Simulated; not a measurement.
## Run report: C, single-point calculation

System: C (1 atom in the cell).
Method: DFT, LDA, PAW with the program's default frozen-core files, scalar-relativistic, no spin polarisation.

Its volume is 0.51 times that of the source entry. It belongs to a series of runs on one base structure; here: volume scaled by 0.512, to set the pressure. Figures and captions count atoms from 1; the log counts them from 0 in places.

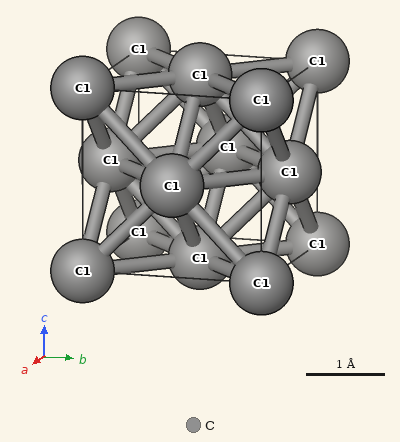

Figure 1. The structure as given in the input (ball-and-stick view of the cell 4 times as large as that of the calculation, set on its symmetry axes, seen slightly off an axis; atoms are numbered from 1 in the order of the input). An atom can appear more than once, as a periodic image. Near neighbours in the periodic cell (some may lie outside the picture): C has 12 C at 1.71 Å.

### Input file
```yaml
crystal:
  lattice:
    - [0.0, 1.205780372, 1.205780372]
    - [1.205780372, 0.0, 1.205780372]
    - [1.205780372, 1.205780372, 0.0]
  atoms:
    - { symbol: C, position: [0.0, 0.0, 0.0] }
kpoints:
  mp_grid: { grid: [28, 28, 28] }
scf:
  occupations: { method: fermi_dirac, width: 0.1 }
hamiltonian:
  xc: lda
  pseudopotentials: { kind: paw }
output:
  forces: true
  stress: true
  eigenvalues: true
```

Machine: 1 thread of Arm Neoverse V2, 112 GiB of memory available, shared host.

Launched with:
```bash
dft run input.yaml --threads 1 --pin off --max-ram 3584MiB --backend cpu --events-out ev --progress --plain --runs-dir out
```

### What the program printed
```
Engine: dft, aarch64-unknown-linux-gnu
Pseudopotentials: kind: paw
Pseudopotential: C, paw, valence charge 4, recommended cutoff 420 eV (normal), C.paw
Functional definition: SPW92
  exchange = slater_x
  correlation = pw_c
Crystal: 1 atoms, lattice volume = 3.506 Å³
Basis set: ecut = 420 eV, 65 PW (Γ)
Bands: 6, of which v1, the nominal top of the filled ones, is band 2 counted from 1 (1 counted from 0)
Symmetry: 48 space group operations
Space group: Fm-3m (ITA 225), of the structure as read, at distance tolerance 1.5e-5 Å
k-points: 624 of 21952
Non-local potential: C, projectors of the file, l = 0: 2, l = 1: 2, l = 2: 1
PAW form: soft (Blöchl's): semilocal exchange-correlation on the pseudo side does not see the compensation charge
PAW frozen core: C, regenerated for the run's functional, and the local potential with it (the file was generated under x = pbe(κ = 0.804, μ = 0.2195149727645171), c = pbe(β = 0.06672455060314922))
PAW one-centre angular grid: C, 110 points (default); XC on 64 Gauss nodes
Initial density: superposition of atomic densities (neutral atoms: chi_scale 0, normalization atom), corrected by the library's trained network
Initial wavefunctions: pseudopotential atomic-orbital guess
Functional: x = slater, c = lda
SCF iter   1: F=—  HF=-235.946104 eV  |F-HF|=—  |Δ(HF+E_count)|=         —  Δρ=4.60e-2  dr2=2.58e-2  ethr=1.77e-3  ⟨swp⟩=4.0  Hψ=27131  notcnv=0
preconditioner: auto → none  [metal: Δε(μ)=0.004 eV  Ē_g=32.600 eV  σ=0.100 eV  W_gap=0.01  n_scr=0 (ndim 8)  ℏωp=39.7 eV  f_vac=0.000  D(μ)=0.28/eV (n_scr^D=0)]
SCF iter   2: F=—  HF=-235.943195 eV  |F-HF|=—  |Δ(HF+E_count)|=   2.91e-3  Δρ=2.25e-2  dr2=6.11e-3  ethr=6.46e-4  ⟨swp⟩=1.0  Hψ=8736  notcnv=0
SCF iter   3: F=—  HF=-235.942230 eV  |F-HF|=—  |Δ(HF+E_count)|=   9.65e-4  Δρ=3.21e-4  dr2=1.28e-6  ethr=1.53e-4  ⟨swp⟩=1.0  Hψ=3630  notcnv=0
SCF iter   4: F=—  HF=-235.942229 eV  |F-HF|=—  |Δ(HF+E_count)|=   1.09e-6  Δρ=4.79e-5  dr2=2.48e-8  ethr=3.21e-8  ⟨swp⟩=2.1  Hψ=4847  notcnv=0
iter 5 did not close the SCF: its close was put off for the readings that it lacked (scf_convergence_deferred on its scf_iter line)
SCF iter   5: F=-235.942229 eV  HF=-235.942229 eV  |F-HF|=5.33e-11  |Δ(HF+E_count)|=   2.12e-9  Δρ=7.17e-6  dr2=4.47e-10  ethr=6.19e-10  ⟨swp⟩=1.1  Hψ=3700  notcnv=0
SCF iter   6: F=-235.942229 eV  HF=-235.942229 eV  |F-HF|=9.66e-13  |Δ(HF+E_count)|=  8.41e-11  Δρ=5.02e-7  dr2=1.66e-12  ethr=1.12e-11  ⟨swp⟩=1.6  Hψ=11649  notcnv=0
SCF 1 converged in 6 iterations: F = -235.942229 eV  dr2 = 1.66e-12
  greatest PAW one-centre occupation: 0.692 electrons in one spin orbital (limit 2), on the C atom at site 0 (counted from 0), in its partial waves of l = 0
SCF converged after 6 iterations
Free energy (F): -235.942229 eV
Harris-Foulkes:  -235.942229 eV  (|F-HF|=9.66e-13)
Internal energy: -235.933514 eV  (E = F + TS)
E sigma→0 (E₀):  -235.937871 eV
Entropy (-TS):   -0.008715 eV (-8.715 meV/atom)
Fermi energy:    27.206732 eV
--- Per-component energies (eV) ---
  E_band       = 55.842566
  E_kinetic    = 104.244357
  E_local      = -9.227062  (includes V_loc(G=0)·N_el)
  E_nonlocal   = 30.317007
  E_hartree    = 1.494036
  E_xc         = -52.352379
  E_vxc        = -65.387094  (∫ρ·V_xc dr)
  E_paw        = -91.459331  (= ΣΔE_a)
  E_vpaw       = -7.092725  (= ΣTr[D̂ρ^β])
  E_aug_tail   = 0.000007  (compensation charges beyond the density's cutoff)
  E_ewald      = -219.012981
  E_core_change = 0.062833  (= ΣΔE_core)
  E_smearing   = -0.008715  (= −TS)
  E_closure    = 0.000000  (closes the sum)
  Σ components = -235.942229   (vs F -235.942229, Δ=0.00e0)
--- Forces (eV/Å), atoms counted from 1 ---
  atom   1  C      0.00000000     0.00000000    -0.00000000
  max |Σ_I F_I| component: 1.23e-31 eV/Å
--- Stress (GPa, compression-positive) ---
      386.244666       0.000000       0.000000
        0.000000     386.244666       0.000000
        0.000000      -0.000000     386.244666
  P = ⅓ Tr σ = 386.2447 GPa (3862.447 kbar)
--- Band table (eV; the first three rows and the last of 624) ---
  k-point 0: bands = ["-4.9879", "42.0084", "42.0084", "42.0084", "68.4770", "68.4770"]
  k-point 1: bands = ["-4.9098", "41.6921", "41.9432", "41.9432", "67.3940", "68.6414"]
  k-point 2: bands = ["-4.6758", "40.7399", "41.7443", "41.7443", "65.6803", "69.1013"]
  k-point 623: bands = ["17.4638", "17.4638", "22.1043", "26.9571", "56.3340", "68.2812"]
```

### Summary

| quantity | value |
| --- | --- |
| outcome | converged |
| space group (tolerance 0.01 Å) | Fm-3m (225) |
| electrons treated | 4 |
| free energy | −235.9422 eV |
| Fermi energy | 27.207 eV |
| pressure | 386.24 GPa |
| largest force (length of the vector) | under 0.001 eV/Å |
| wall time | 1.4 s |
| peak memory | 0.26 GiB |

### Remarks

The cell is under a pressure of 386 GPa at this level, so it is not at its equilibrium volume.
